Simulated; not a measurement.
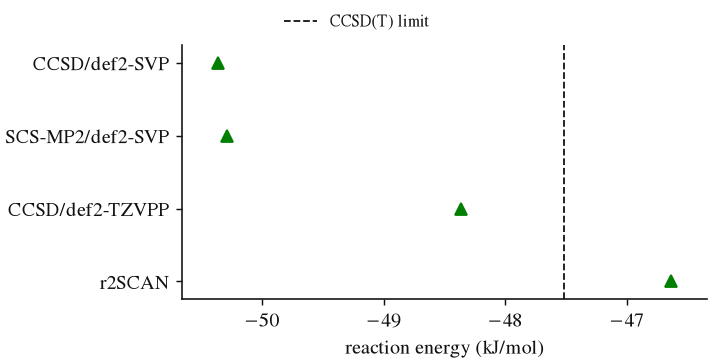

Electronic reaction energy of AlSiPH₆ ([SiH3][AlH][PH2]) + SnH₄S₂ ([SH][SnH2][SH]) → AlSiH₅S ([SiH3][AlH][SH]) + SnPH₅S ([PH2][SnH2][SH]) (SMILES in brackets) at several levels (functionals in def2-TZVPP unless a basis is named), isolated molecules at PBE0-D4 triple-zeta geometries, minima by their frequencies, no zero-point or thermal terms. The line is frozen-core CCSD(T) at the basis limit (MP2 extrapolated from triple and quadruple zeta, plus CCSD(T) less MP2 in a smaller set). The distance of CCSD/def2-SVP, SCS-MP2/def2-SVP and CCSD/def2-TZVPP to the limit includes basis error. Core potentials past Kr.

**Which level comes closest to the line (CCSD(T) limit), and which misses most?**

Closest CCSD/def2-TZVPP (−48.4 kJ/mol) and r2SCAN (−46.6 kJ/mol), against −47.5 kJ/mol; farthest CCSD/def2-SVP (−50.4 kJ/mol).

**Give the values.**

| level | kJ/mol | less CCSD(T) limit |
| --- | --- | --- |
| CCSD/def2-SVP | −50.4 | −2.8 |
| SCS-MP2/def2-SVP | −50.3 | −2.8 |
| CCSD/def2-TZVPP | −48.4 | −0.8 |
| r2SCAN | −46.6 | 0.9 |
| CCSD(T) limit | −47.5 | 0.0 |

Note: outer-core shells are correlated without core-valence functions, which makes the correlated values less sure; spin-orbit coupling is left out, and with Sn it can shift these values.
